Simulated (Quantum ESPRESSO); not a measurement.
# GaN: electron bands

A single layer of GaN with a hexagonal cell, flat; a = 3.213 Å in the plane. The bands below were computed with PBE in Quantum ESPRESSO (a plane-wave cutoff of 980 eV). Dots are the computed points. Zero is the top of the valence band.

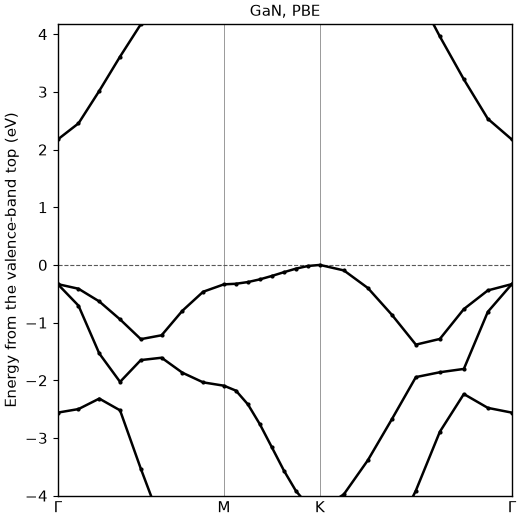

On the lines shown, the highest filled state is at K, the lowest empty one at Γ. That makes an indirect gap of 2.17 eV. Vertical transitions start at 2.51 eV, at Γ. Gaps from PBE tend to fall short of measured ones, often by a third or more.

Wall times in the study that this comes from, which may hold more runs than are used here (Quantum ESPRESSO's pw.x, PBE, GaN, 2 atoms, cutoff 72 Ry), all on 8 MPI ranks of Arm Neoverse V2, shared host:

| run | k-mesh | wall time |
| --- | --- | --- |
| SCF | 12×12×1 | 6.7 s |
| bands at fixed density | – | 3.2 s |

Each time is that of one step. Some steps read the files of earlier runs, which need not all be listed here.

[This study's Quantum ESPRESSO runs used version 7.5.]
